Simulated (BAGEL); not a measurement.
# SiHF2 (SMILES F[SiH]F) at FCI/STO-3G (density fitting with qzvpp-jkfit)

What is the vertical ionisation energy of SiHF2 at FCI/STO-3G (density fitting with qzvpp-jkfit)? 

The calculation is run with BAGEL 1.2.2.

1 further run of the same task is left out (it didn't finish).

## Step 1: Starting point

SiHF2 has 4 atoms, charge 0, and is taken as a doublet. SMILES: `F[SiH]F`. Geometry: relaxed at GFN2-xTB.

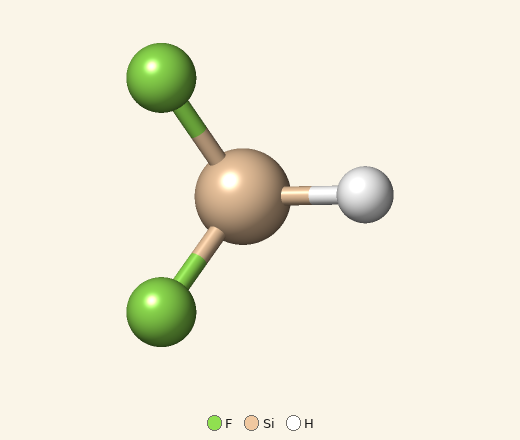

Viewed from a chosen angle; fluorine green, silicon light orange, hydrogen white.

## Step 2: A single-point energy at FCI/STO-3G (density fitting with qzvpp-jkfit)

Contents of calc.json:

```json
{ "bagel": [

{
  "title": "molecule",
  "basis": "sto-3g",
  "df_basis": "qzvpp-jkfit",
  "angstrom": true,
  "geometry": [
    { "atom": "F", "xyz": [       1.226950,       0.652980,      -0.410280 ] },
    { "atom": "Si", "xyz": [      -0.028060,      -0.342890,      -0.301090 ] },
    { "atom": "F", "xyz": [      -1.234200,       0.716240,      -0.252780 ] },
    { "atom": "H", "xyz": [       0.035310,      -1.026330,       0.964150 ] }
  ]
},

{ "title": "hf", "charge": 1 },

{ "title": "fci", "nstate": 1, "ncore": 7, "nspin": 1 }

]}
```

Run with:

```sh
$ BAGEL_NUM_THREADS=1 BAGEL calc.json > calc.out
```

Standard output:

```text
* using 1 threads per process

  ===============================================================
  ===============================================================

  *** Geometry ***

  { "atom" : "F", "xyz" : [      2.318599,      1.233953,     -0.775317 ] },
  { "atom" : "Si", "xyz" : [     -0.053026,     -0.647968,     -0.568978 ] },
  { "atom" : "F", "xyz" : [     -2.332300,      1.353497,     -0.477685 ] },
  { "atom" : "H", "xyz" : [      0.066726,     -1.939483,      1.821979 ] },

  Number of auxiliary basis functions:      300

  Since a DF basis is specified, we compute 2- and 3-index integrals:
    o Being stored without compression. Storage requirement is 0.001 GB

  Number of basis functions:       20
  Number of electrons      :       33

    * METHOD: MOLECULE                             0.04

  *** RHF ***

  === Nuclear Repulsion ===
   109.4101230507

      * DIIS with orbital gradients will be used.

  === RHF iteration (sto-3g) ===
      0       -481.84783836          0.03035255           0.00
      1       -481.97699634          0.01372327           0.00
      2       -481.99832610          0.00196857           0.00
[... 9 lines of this table left out ...]
     12       -481.99977433          0.00000001           0.00
    * SCF iteration converged.

    * Permanent dipole moment:
           (    0.062252,     1.684700,     0.297105) a.u.

    * METHOD: HF                                   0.07

  ---------------------------
        FCI calculation
  ---------------------------

  Performs exactly the same way as Knowles & Handy 1984 CPL

  o alpha-beta strings
      length:          1001
  o size of the space
      determinant space:  204490
      spin-adapted space: 104104

  o single displacement lists (alpha)
      length:         11440
  o single displacement lists (beta)
      length:         32175

     guess   0:   closed 111111111....        open .........1...

  === FCI iteration ===

      0  0      -482.22366631     8.57e-04      0.32
      1  0      -482.29920006     4.47e-04      0.31
      2  0      -482.31599927     2.20e-04      0.31
[... 16 lines of this table left out ...]
     19  0      -482.31972152     1.92e-09      0.31
    ** throwing out 1 trial vectors **
     20  0      -482.31972152     9.26e-10      0.31
    ** throwing out 1 trial vectors **
     21  0      -482.31972152     4.22e-10      0.31
    ** throwing out 1 trial vectors **
     22  0      -482.31972152     1.85e-10      0.32
    ** throwing out 1 trial vectors **
     23  0 *    -482.31972152     8.29e-11      0.30

     * ci vector, state   0, <S^2> = 0.7500
       222222222a...     0.9628758699
       22a2222222...    -0.0611513138
       22222222ba..a    -0.0527220117

    * METHOD: FCI                                  7.55

  ===============================================================
```

Run time: 7.8 s. Hardware: 1 thread of Arm Neoverse V2, shared host; peak memory 0.39 GiB.

## Step 3: The singlet cation, same level

Contents of input.json:

```json
{ "bagel" : [

{
  "title" : "molecule",
  "basis" : "sto-3g",
  "df_basis" : "qzvpp-jkfit",
  "angstrom" : "true",
  "geometry" : [
    { "atom" : "F", "xyz" : [    1.226950,    0.652980,   -0.410280 ] },
    { "atom" : "Si", "xyz" : [   -0.028060,   -0.342890,   -0.301090 ] },
    { "atom" : "F", "xyz" : [   -1.234200,    0.716240,   -0.252780 ] },
    { "atom" : "H", "xyz" : [    0.035310,   -1.026330,    0.964150 ] }
  ]
},
{
  "title" : "hf",
  "charge" : 1
},
{
  "title" : "fci",
  "nstate" : 1,
  "charge" : 1,
  "ncore" : 7
}

]}
```

Run with:

```sh
$ BAGEL_NUM_THREADS=1 BAGEL input.json > input.out
```

Standard output:

```text
* using 1 threads per process

  ===============================================================
  ===============================================================

  *** Geometry ***

  { "atom" : "F", "xyz" : [      2.318599,      1.233953,     -0.775317 ] },
  { "atom" : "Si", "xyz" : [     -0.053026,     -0.647968,     -0.568978 ] },
  { "atom" : "F", "xyz" : [     -2.332300,      1.353497,     -0.477685 ] },
  { "atom" : "H", "xyz" : [      0.066726,     -1.939483,      1.821979 ] },

  Number of auxiliary basis functions:      300

  Since a DF basis is specified, we compute 2- and 3-index integrals:
    o Being stored without compression. Storage requirement is 0.001 GB

  Number of basis functions:       20
  Number of electrons      :       33

    * METHOD: MOLECULE                             0.04

  *** RHF ***

  === Nuclear Repulsion ===
   109.4101230507

[... 8 lines left out ...]
    * SCF iteration converged.
[... 1 line left out ...]
    * Permanent dipole moment:
[... 49 lines left out ...]
     * ci vector, state   0, <S^2> = 0.0000
       222222222....     0.9238944705
       22222a222b...     0.1221654625
       22222b222a...     0.1221654625
       2222222.22...    -0.0907317964
       22222.2222...    -0.0875745404
       222222aa2b.b.    -0.0502646818
       222222bb2a.a.    -0.0502646818

    * METHOD: FCI                                 23.61

  ===============================================================
```

Wall time 24 s (1 thread of Arm Neoverse V2, shared host); peak memory 0.92 GiB.

## Step 4: Summary of results

At FCI/STO-3G (density fitting with qzvpp-jkfit), 7 core orbitals frozen:

| quantity | value |
| --- | --- |
| doublet SiHF2: total energy | -482.31972 Eh |
| singlet cation: total energy | -482.13645 Eh |
| vertical ionisation energy (to the singlet cation) | 4.987 eV |

Removing an electron at fixed nuclei costs 4.99 eV (481 kJ/mol). Only the singlet of the ionised species was computed; a triplet could lie lower. In a minimal basis such a difference can be off by several eV, whatever the method.
